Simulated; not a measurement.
# Geometry relaxation, with input and output: C2H7AlO (part 3 of 3)

The same run, continued: C2H7AlO, SMILES [CH3][Al]([CH3])[OH]; MP2/6-31G*, RHF. The geometry comes from this level: PBE0-D4/def2-TZVP.

Geometry of the input (Å):
```
C  -0.0159  1.5137  -1.0557
Al -0.2294  -0.2423  -0.2466
C  0.5375  -0.7542  1.4758
O  -1.1359  -1.3699  -1.1484
H  1.0378  1.8072  -1.1050
H  -0.5230  2.2837  -0.4642
H  -0.4255  1.5482  -2.0677
H  1.5304  -1.1971  1.3372
H  -0.0688  -1.4951  2.0045
H  0.6670  0.1080  2.1362
H  -1.3086  -2.2595  -0.8455
```

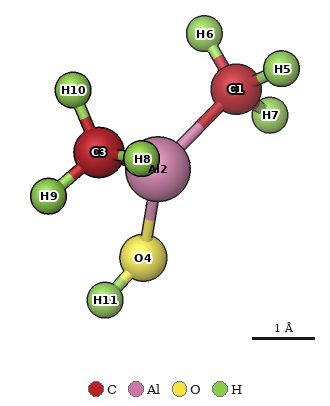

*The geometry at step 31 of the log (ball-and-stick view, seen at a tilt; atoms are numbered from 1 in the order of the input).*

### Trajectory as extended XYZ, continued
```
11
Properties=species:S:1:pos:R:3:forces:R:3 step=23 energy=-10806.62449
C     0.0185    1.5091   -1.0712    0.0005   0.0004  -0.0010
Al   -0.2438   -0.2470   -0.2435   -0.0022  -0.0011   0.0010
C     0.5531   -0.7678    1.4785    0.0030  -0.0017   0.0036
O    -1.2357   -1.3477   -1.1356    0.0017   0.0015   0.0005
H     1.0743    1.7993   -1.0927   -0.0004  -0.0004   0.0000
H    -0.5095    2.2921   -0.5155    0.0002  -0.0006   0.0000
H    -0.3565    1.5260   -2.0981    0.0001   0.0002   0.0002
H     1.6260   -0.9620    1.3621   -0.0062   0.0019   0.0018
H     0.1087   -1.6666    1.9168    0.0032   0.0049  -0.0023
H     0.4609    0.0389    2.2139    0.0006  -0.0052  -0.0038
H    -1.4305   -2.2316   -0.7939   -0.0005  -0.0001   0.0001
11
Properties=species:S:1:pos:R:3:forces:R:3 step=24 energy=-10806.62449
C     0.0186    1.5090   -1.0712    0.0005   0.0006  -0.0010
Al   -0.2438   -0.2470   -0.2436   -0.0024  -0.0013   0.0009
C     0.5531   -0.7677    1.4784    0.0030  -0.0015   0.0036
O    -1.2358   -1.3478   -1.1356    0.0017   0.0017   0.0004
H     1.0743    1.7992   -1.0925   -0.0004  -0.0004  -0.0001
H    -0.5094    2.2920   -0.5154    0.0002  -0.0006  -0.0001
H    -0.3564    1.5261   -2.0981    0.0000   0.0003  -0.0001
H     1.6260   -0.9619    1.3620   -0.0061   0.0018   0.0019
H     0.1088   -1.6666    1.9167    0.0032   0.0047  -0.0021
H     0.4608    0.0390    2.2137    0.0007  -0.0052  -0.0036
H    -1.4306   -2.2317   -0.7939   -0.0004   0.0000   0.0002
11
Properties=species:S:1:pos:R:3:forces:R:3 step=25 energy=-10806.62449 accepted=F
C     0.0186    1.5090   -1.0712    0.0002   0.0008  -0.0012
Al   -0.2438   -0.2470   -0.2436   -0.0021  -0.0014   0.0008
C     0.5531   -0.7677    1.4784    0.0027  -0.0016   0.0039
O    -1.2358   -1.3478   -1.1356    0.0006  -0.0026   0.0021
H     1.0743    1.7992   -1.0926   -0.0003  -0.0005   0.0000
H    -0.5094    2.2920   -0.5154    0.0003  -0.0006  -0.0001
H    -0.3565    1.5261   -2.0980    0.0001   0.0002   0.0000
H     1.6260   -0.9618    1.3620   -0.0060   0.0018   0.0019
H     0.1088   -1.6666    1.9167    0.0032   0.0047  -0.0021
H     0.4608    0.0390    2.2137    0.0007  -0.0052  -0.0037
H    -1.4306   -2.2317   -0.7939    0.0006   0.0044  -0.0015
11
Properties=species:S:1:pos:R:3:forces:R:3 step=26 energy=-10806.62449
C     0.0186    1.5090   -1.0712    0.0003   0.0003  -0.0008
Al   -0.2438   -0.2470   -0.2436   -0.0019  -0.0009   0.0010
C     0.5531   -0.7677    1.4784    0.0019  -0.0010   0.0021
O    -1.2358   -1.3478   -1.1356    0.0014   0.0011   0.0003
H     1.0743    1.7992   -1.0925   -0.0002  -0.0003  -0.0001
H    -0.5094    2.2920   -0.5154    0.0002  -0.0005  -0.0001
H    -0.3564    1.5261   -2.0981    0.0000   0.0002  -0.0002
H     1.6260   -0.9619    1.3620   -0.0043   0.0015   0.0017
H     0.1088   -1.6665    1.9167    0.0026   0.0034  -0.0014
H     0.4608    0.0390    2.2137    0.0005  -0.0041  -0.0026
H    -1.4306   -2.2317   -0.7939   -0.0003   0.0003   0.0000
11
Properties=species:S:1:pos:R:3:forces:R:3 step=27 energy=-10806.62450
C     0.0191    1.5087   -1.0716    0.0001  -0.0003   0.0005
Al   -0.2441   -0.2470   -0.2433    0.0001   0.0003  -0.0002
C     0.5533   -0.7678    1.4784    0.0000   0.0000   0.0000
O    -1.2369   -1.3471   -1.1351    0.0000  -0.0001   0.0003
H     1.0751    1.7981   -1.0934    0.0001   0.0000  -0.0001
H    -0.5081    2.2921   -0.5157    0.0003   0.0003   0.0000
H    -0.3563    1.5257   -2.0983   -0.0001  -0.0001  -0.0004
H     1.6270   -0.9566    1.3631    0.0000   0.0003  -0.0002
H     0.1126   -1.6695    1.9143    0.0006   0.0000   0.0000
H     0.4564    0.0368    2.2153   -0.0007  -0.0004   0.0003
H    -1.4325   -2.2307   -0.7931   -0.0003  -0.0001  -0.0001
11
Properties=species:S:1:pos:R:3:forces:R:3 step=28 energy=-10806.62455
C     0.0228    1.5067   -1.0735    0.0007  -0.0007   0.0028
Al   -0.2451   -0.2471   -0.2427    0.0009   0.0037  -0.0025
C     0.5538   -0.7683    1.4780    0.0053  -0.0016   0.0075
O    -1.2449   -1.3434   -1.1311   -0.0030  -0.0049   0.0000
H     1.0798    1.7917   -1.0986    0.0006   0.0008  -0.0003
H    -0.4998    2.2927   -0.5171    0.0003   0.0009   0.0001
H    -0.3554    1.5242   -2.0992   -0.0004  -0.0007  -0.0009
H     1.6334   -0.9254    1.3689   -0.0053   0.0003  -0.0012
H     0.1349   -1.6868    1.9001    0.0020   0.0039  -0.0019
H     0.4296    0.0244    2.2239   -0.0017  -0.0030  -0.0027
H    -1.4435   -2.2260   -0.7882    0.0003   0.0012  -0.0009
11
Properties=species:S:1:pos:R:3:forces:R:3 step=29 energy=-10806.62425 accepted=F
C     0.0310    1.5024   -1.0776    0.0019  -0.0028   0.0053
Al   -0.2467   -0.2480   -0.2422   -0.0003   0.0126  -0.0009
C     0.5550   -0.7691    1.4771    0.0475  -0.0163   0.0658
O    -1.2631   -1.3356   -1.1219   -0.0053  -0.0147  -0.0012
H     1.0903    1.7784   -1.1100   -0.0011   0.0011  -0.0007
H    -0.4814    2.2938   -0.5192    0.0016  -0.0005  -0.0009
H    -0.3537    1.5213   -2.1008    0.0000  -0.0004  -0.0008
H     1.6461   -0.8584    1.3818   -0.0941   0.0037   0.0140
H     0.1830   -1.7230    1.8694    0.0340   0.0759  -0.0235
H     0.3716   -0.0024    2.2416    0.0146  -0.0651  -0.0550
H    -1.4664   -2.2167   -0.7776    0.0013   0.0064  -0.0022
11
Properties=species:S:1:pos:R:3:forces:R:3 step=30 energy=-10806.57627 accepted=F
C     0.0297    1.5172   -1.0618   -0.1612  -0.0683  -0.4011
Al   -0.2520   -0.2445   -0.2612    0.0075  -0.4396   0.5663
C     0.5706   -0.7666    1.5053   -0.8223   0.2070  -1.1529
O    -1.2660   -1.3634   -1.1349    0.3672   0.8974  -0.1023
H     1.0865    1.7984   -1.1005    0.0159  -0.0152   0.0279
H    -0.4938    2.3124   -0.5205   -0.0025  -0.0335   0.0264
H    -0.3540    1.5117   -2.0932    0.0867   0.0968   0.1790
H     1.6259   -0.9238    1.3548    0.6512  -0.0163   0.0958
H     0.1485   -1.6771    1.9052   -0.1449  -0.4158   0.1995
H     0.4194    0.0201    2.2319    0.0990   0.3322   0.3100
H    -1.4492   -2.2415   -0.8045   -0.0967  -0.5448   0.2515
11
Properties=species:S:1:pos:R:3:forces:R:3 step=31 energy=-10806.62456
C     0.0235    1.5065   -1.0735   -0.0003  -0.0002  -0.0002
Al   -0.2455   -0.2473   -0.2429   -0.0002   0.0003  -0.0002
C     0.5537   -0.7681    1.4778    0.0003  -0.0002   0.0002
O    -1.2462   -1.3436   -1.1305   -0.0004  -0.0002  -0.0004
H     1.0807    1.7906   -1.0995    0.0002  -0.0002  -0.0001
H    -0.4979    2.2930   -0.5165    0.0001   0.0002   0.0000
H    -0.3556    1.5245   -2.0989    0.0000   0.0001  -0.0001
H     1.6338   -0.9213    1.3692    0.0002   0.0003   0.0002
H     0.1377   -1.6886    1.8982    0.0003  -0.0004   0.0002
H     0.4258    0.0231    2.2245   -0.0004  -0.0001   0.0003
H    -1.4445   -2.2262   -0.7874    0.0001   0.0004   0.0001
11
Properties=species:S:1:pos:R:3:forces:R:3 step=32 energy=-10806.62458
C     0.0257    1.5054   -1.0744   -0.0010   0.0009  -0.0016
Al   -0.2463   -0.2474   -0.2429   -0.0002  -0.0025   0.0009
C     0.5538   -0.7681    1.4775   -0.0011   0.0003  -0.0009
O    -1.2506   -1.3423   -1.1283    0.0004   0.0023  -0.0002
H     1.0838    1.7862   -1.1033   -0.0004  -0.0008  -0.0001
H    -0.4916    2.2937   -0.5161    0.0003  -0.0007  -0.0003
H    -0.3561    1.5244   -2.0988    0.0004   0.0003   0.0008
H     1.6366   -0.9031    1.3724   -0.0009   0.0009   0.0015
H     0.1507   -1.6978    1.8901    0.0008   0.0006  -0.0001
H     0.4099    0.0160    2.2289    0.0012  -0.0017  -0.0005
H    -1.4502   -2.2243   -0.7844    0.0005   0.0004   0.0004
11
Properties=species:S:1:pos:R:3:forces:R:3 step=33 energy=-10806.62447 accepted=F
C     0.0318    1.5021   -1.0774    0.0025   0.0030  -0.0030
Al   -0.2470   -0.2484   -0.2433   -0.0112  -0.0014   0.0052
C     0.5541   -0.7683    1.4771    0.0267  -0.0094   0.0316
O    -1.2646   -1.3370   -1.1214    0.0070   0.0033  -0.0014
H     1.0920    1.7739   -1.1156   -0.0034  -0.0004  -0.0007
H    -0.4739    2.2950   -0.5148    0.0016  -0.0040  -0.0014
H    -0.3585    1.5243   -2.0986    0.0011   0.0000   0.0027
H     1.6446   -0.8523    1.3831   -0.0562   0.0035   0.0135
H     0.1866   -1.7237    1.8673    0.0202   0.0456  -0.0139
H     0.3653   -0.0043    2.2415    0.0126  -0.0409  -0.0344
H    -1.4649   -2.2187   -0.7774   -0.0009   0.0005   0.0019
11
Properties=species:S:1:pos:R:3:forces:R:3 step=34 energy=-10806.62459
C     0.0278    1.5042   -1.0756   -0.0032   0.0018   0.0006
Al   -0.2482   -0.2470   -0.2420    0.0078  -0.0062  -0.0033
C     0.5539   -0.7682    1.4776   -0.0028   0.0009   0.0018
O    -1.2546   -1.3406   -1.1264   -0.0015   0.0043   0.0014
H     1.0869    1.7809   -1.1081   -0.0004  -0.0012   0.0004
H    -0.4846    2.2949   -0.5161    0.0006   0.0008  -0.0008
H    -0.3572    1.5241   -2.0987    0.0001  -0.0002   0.0008
H     1.6394   -0.8837    1.3761   -0.0058   0.0015   0.0010
H     0.1646   -1.7077    1.8815    0.0025   0.0046  -0.0010
H     0.3935    0.0078    2.2343    0.0023  -0.0049  -0.0017
H    -1.4559   -2.2219   -0.7819    0.0006  -0.0011   0.0007
11
Properties=species:S:1:pos:R:3:forces:R:3 step=35 energy=-10806.62456 accepted=F
C     0.0308    1.5025   -1.0775    0.0066  -0.0010   0.0008
Al   -0.2454   -0.2486   -0.2435   -0.0176   0.0084   0.0060
C     0.5540   -0.7685    1.4773    0.0206  -0.0074   0.0143
O    -1.2633   -1.3364   -1.1219    0.0062  -0.0062  -0.0028
H     1.0907    1.7755   -1.1155   -0.0007   0.0023  -0.0015
H    -0.4759    2.2946   -0.5148    0.0006  -0.0025   0.0006
H    -0.3594    1.5243   -2.0986   -0.0003  -0.0008  -0.0009
H     1.6432   -0.8590    1.3836   -0.0241   0.0005   0.0060
H     0.1820   -1.7201    1.8701    0.0084   0.0198  -0.0070
H     0.3711   -0.0027    2.2401    0.0021  -0.0159  -0.0162
H    -1.4622   -2.2189   -0.7788   -0.0018   0.0028   0.0006
11
Properties=species:S:1:pos:R:3:forces:R:3 step=36 energy=-10806.62461
C     0.0293    1.5034   -1.0763    0.0013   0.0001  -0.0010
Al   -0.2466   -0.2479   -0.2430   -0.0031  -0.0004   0.0013
C     0.5539   -0.7683    1.4774    0.0013  -0.0001   0.0001
O    -1.2572   -1.3396   -1.1251   -0.0001   0.0012   0.0006
H     1.0887    1.7783   -1.1121   -0.0003   0.0003  -0.0005
H    -0.4799    2.2948   -0.5149    0.0002  -0.0011   0.0002
H    -0.3588    1.5245   -2.0983    0.0002   0.0000   0.0002
H     1.6409   -0.8717    1.3799   -0.0024   0.0004   0.0014
H     0.1730   -1.7133    1.8759    0.0010   0.0016  -0.0005
H     0.3824    0.0027    2.2368    0.0006  -0.0021  -0.0015
H    -1.4601   -2.2201   -0.7795    0.0013   0.0001  -0.0003
11
Properties=species:S:1:pos:R:3:forces:R:3 step=37 energy=-10806.62461 accepted=F
C     0.0309    1.5026   -1.0772   -0.0007   0.0010  -0.0002
Al   -0.2478   -0.2476   -0.2424   -0.0024  -0.0002   0.0012
C     0.5536   -0.7682    1.4775    0.0040  -0.0015   0.0015
O    -1.2627   -1.3372   -1.1221    0.0043  -0.0020  -0.0016
H     1.0911    1.7740   -1.1172   -0.0011  -0.0009   0.0001
H    -0.4735    2.2958   -0.5139    0.0006   0.0000  -0.0006
H    -0.3610    1.5247   -2.0977    0.0002   0.0001   0.0007
H     1.6420   -0.8588    1.3829   -0.0051   0.0007   0.0018
H     0.1819   -1.7194    1.8702    0.0016   0.0041  -0.0010
H     0.3711   -0.0030    2.2402    0.0008  -0.0039  -0.0033
H    -1.4601   -2.2202   -0.7796   -0.0023   0.0027   0.0014
11
Properties=species:S:1:pos:R:3:forces:R:3 step=38 energy=-10806.62462
C     0.0300    1.5031   -1.0768    0.0000   0.0002   0.0002
Al   -0.2472   -0.2477   -0.2426   -0.0002  -0.0005  -0.0004
C     0.5537   -0.7682    1.4775    0.0010  -0.0003   0.0011
O    -1.2589   -1.3387   -1.1242   -0.0001   0.0002   0.0003
H     1.0898    1.7760   -1.1149   -0.0001   0.0000  -0.0002
H    -0.4766    2.2953   -0.5143    0.0003   0.0000   0.0000
H    -0.3602    1.5246   -2.0979   -0.0001  -0.0002   0.0001
H     1.6414   -0.8654    1.3816   -0.0019   0.0003   0.0003
H     0.1774   -1.7163    1.8731    0.0007   0.0013  -0.0005
H     0.3769   -0.0003    2.2386    0.0000  -0.0013  -0.0008
H    -1.4607   -2.2197   -0.7793    0.0003   0.0002   0.0000
```

### Key numbers

| quantity | value |
| --- | --- |
| outcome | converged |
| total energy | −397.136130 hartree |
| SCF energy | −396.635686 hartree |
| MP2 energy | −397.136130 hartree |
| correlation energy | −0.500443 hartree |
| basis functions | 78 |
| largest force | 0.002 eV/Å |
| SCF solution under orbital rotations | stable |
| HOMO of the SCF reference | −10.65 eV |
| LUMO of the SCF reference | 2.78 eV |
| hardware | 1 thread of Arm Neoverse N1, 112 GiB of memory available, shared host |
| wall time | 2.8 min |
| peak memory | 0.16 GiB |
